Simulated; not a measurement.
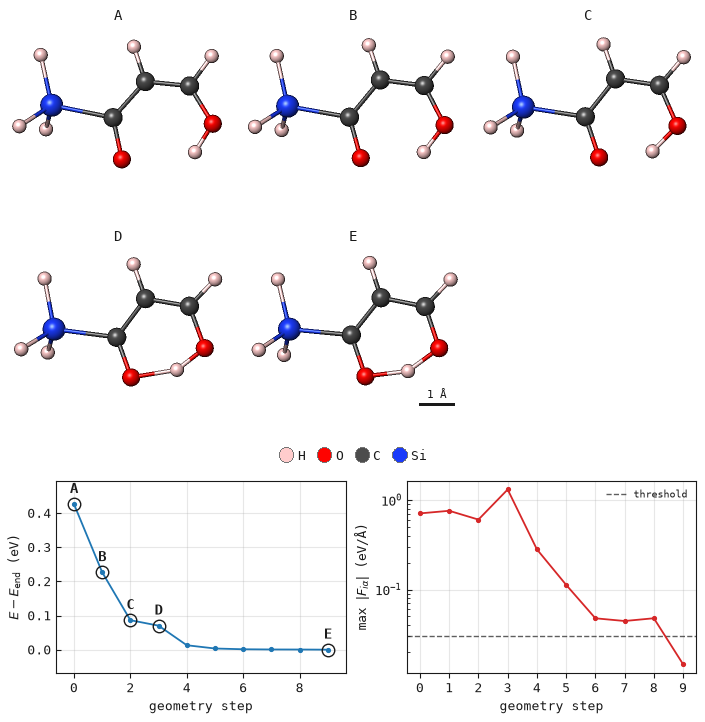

Frames of a relaxation of C3H6O2Si, marked on the history of the run. Style: ball-and-stick. Shown at a tilt.

The run was meant to prepare an end point of a later path (reaction) calculation, from a guessed geometry; whether the relaxed structure still is that end point isn't judged here.

Computed with UKS LDA/6-31G.

The input:
```yaml
crystal:
  periodic: [false, false, false]
  atoms:
    - { symbol: H, position_ang: [0.137165, -0.673738, -2.584835] }
    - { symbol: O, position_ang: [0.317441, -1.543618, -0.520267] }
    - { symbol: C, position_ang: [0.116096, -0.487231, 0.152317] }
    - { symbol: Si, position_ang: [0.135249, -0.717588, 2.080418] }
    - { symbol: C, position_ang: [-0.143066, 0.798398, -0.429616] }
    - { symbol: C, position_ang: [-0.212049, 1.080937, -1.763609] }
    - { symbol: O, position_ang: [-0.056416, 0.263914, -2.817507] }
    - { symbol: H, position_ang: [1.449498, -1.376454, 2.435905] }
    - { symbol: H, position_ang: [-0.997401, -1.6596, 2.430305] }
    - { symbol: H, position_ang: [-0.023194, 0.570715, 2.873534] }
    - { symbol: H, position_ang: [-0.305037, 1.642032, 0.252025] }
    - { symbol: H, position_ang: [-0.418487, 2.102232, -2.108668] }
magnetization:
  spin_polarized: true
basis:
  gaussian: { orbitals: "6-31G" }
hamiltonian:
  xc: lda
relax:
  f_tol: 0.03
  max_steps: 50
```

Launched with:
```bash
dft run input.yaml --threads 2 --pin off --max-ram 3072MiB --backend cpu --events-out ev --progress --plain --runs-dir out
```

**Describe the path.**

After 9 geometry steps the energy has fallen by 0.426 eV. Largest force component: 0.71 eV/Å at the start, 0.015 eV/Å at the end. The largest move after the best rigid fit is that of H1, 0.69 Å. By element the largest moves are H 0.69 Å, O 0.28 Å, C 0.14 Å, Si 0.12 Å. Near-neighbour distances that change, for instance: H1–O2 2.248 → 1.315 Å, H1–O7 0.985 → 1.155 Å, O2–C3 1.268 → 1.305 Å, C6–O7 1.343 → 1.314 Å. Among the angles between lasting bonds that change: H1–O7–C6 114.6° → 104.9°, C3–C5–C6 126.2° → 117.8°, C5–C6–O7 129.4° → 121.6°. From step 0 to 1: H1 moves most (0.19 Å), energy −0.200 eV. From step 1 to 2: H1 moves most (0.19 Å), energy −0.140 eV. From step 2 to 3: H1 moves most (0.19 Å), energy −0.016 eV. From step 3 to 9: H1 moves most (0.13 Å), energy −0.070 eV.

Time and hardware: the LDA/6-31G relaxation behind this (12 atoms in its input) took 22 s of wall time on 2 threads of Arm Neoverse V1, with a peak memory of 0.17 GiB. The host was shared with other jobs. The program was a development build.
